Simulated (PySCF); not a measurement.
**C₄H₈P₂ (SMILES PP1CC=CC1): density, localisation and related maps**

Input file:

```
{"job": {"kind": "nmr", "xc": "PBE0", "basis": "pcSseg-1"}, "charge": 0, "multiplicity": 1}
P      1.705016     0.475143     1.308018
P      1.005313     0.383866    -0.749590
C     -0.636384     1.226209    -0.443831
C     -1.529336     0.180628     0.147112
C     -1.115784    -1.070860     0.060151
C      0.198740    -1.298646    -0.617856
H      2.903010    -0.165680     0.994298
H      2.275660     1.734126     1.123682
H     -0.510255     2.091831     0.213055
H     -1.045095     1.591991    -1.392084
H     -2.467497     0.479617     0.587564
H     -1.674821    -1.920409     0.419816
H      0.050969    -1.715124    -1.620213
H      0.839788    -1.993167    -0.067220
```

Command:

```sh
OMP_NUM_THREADS=1 python probes_run.py task.json out
```

Geometry: GFN2-xTB.

Computed with PySCF 2.14.0, PBE0/pcSseg-1, SCF density, gas phase, non-relativistic.

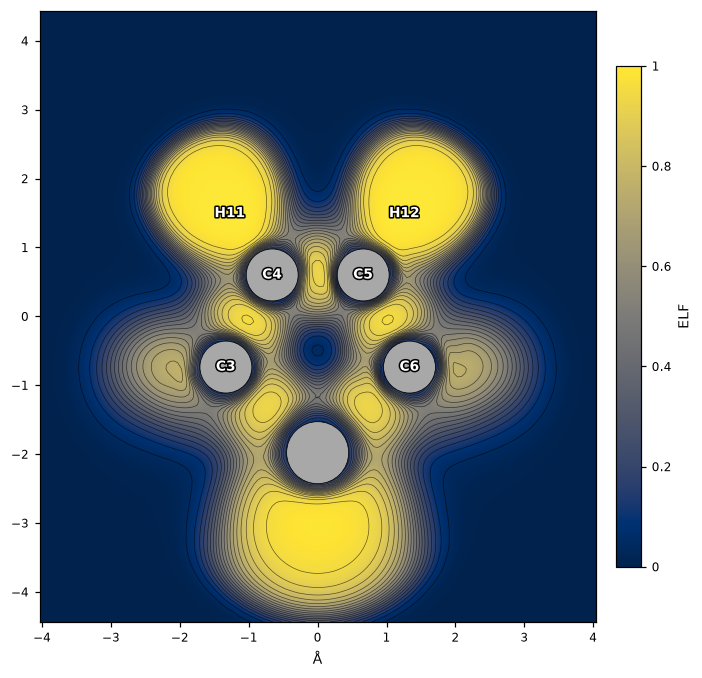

Figure 1. Electron localisation function on the plane of atoms C4, C5 and C6. Grey discs cover the atomic cores.

### Describe what can be read from this map.

The plane passes through C and H nuclei.
C–C (1.32 Å): the ELF peaks at about 0.95 between the atoms (a multiple bond).
C–H (1.08 Å): the ELF climbs to about 1 towards the hydrogen, as it does in any bond to H: a covalent bond by its length.
C–C (1.50 Å): the ELF peaks at about 0.95 between the atoms, as expected for a shared electron pair.
The ELF also peaks beside P2, away from the bonds: lone-pair regions.

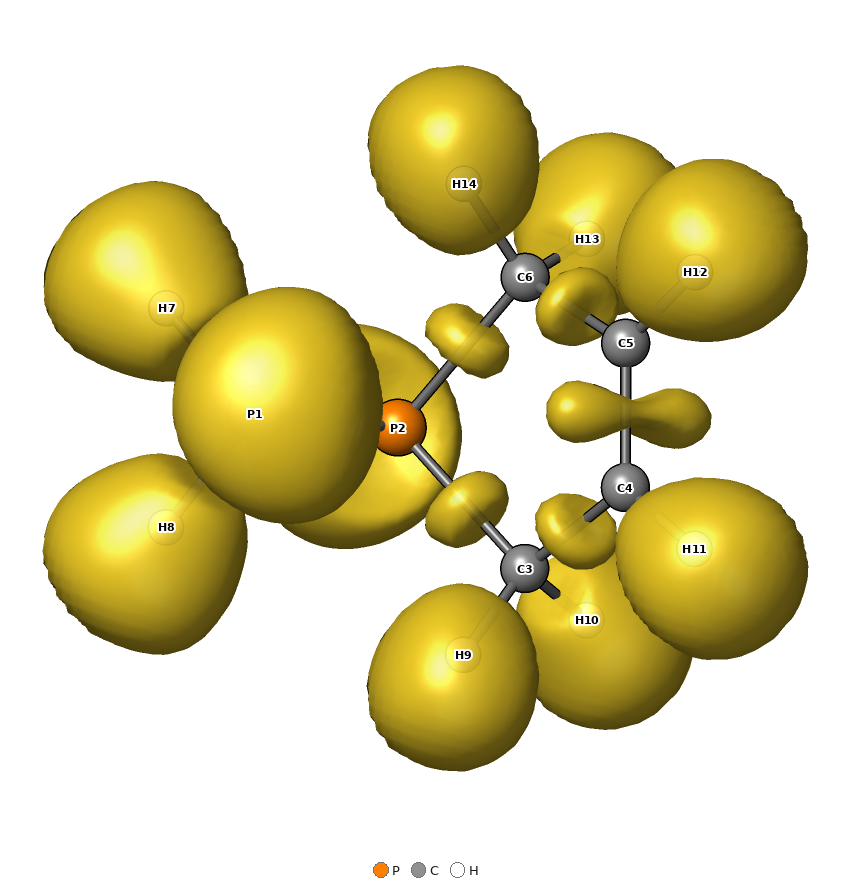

Figure 2. Isosurface of the electron localisation function at 0.85 (yellow), seen at a tilt. Only the valence region is drawn (cores and ρ < 0.01 e/Å³ removed).

### Identify the bonds, lone pairs and shells in this picture.

The surface consists of three regions between bonded C–C atoms (shared pairs), two regions between bonded C–P atoms (shared pairs), one region between bonded P–P atoms (shared pairs), eight regions around hydrogen nuclei and two lobes on P, pointing away from the bonds (lone pairs). Profiles from the grid: C–P (1.87 Å): the ELF peaks at about 0.95 between the atoms, as expected for a covalent bond.

Run time: the PBE0/pcSseg-1 NMR shielding run behind this (14 atoms in its input) took 19 s of wall time on one thread of Arm Neoverse V2, with a peak memory of 0.73 GiB. The host was shared with other jobs.
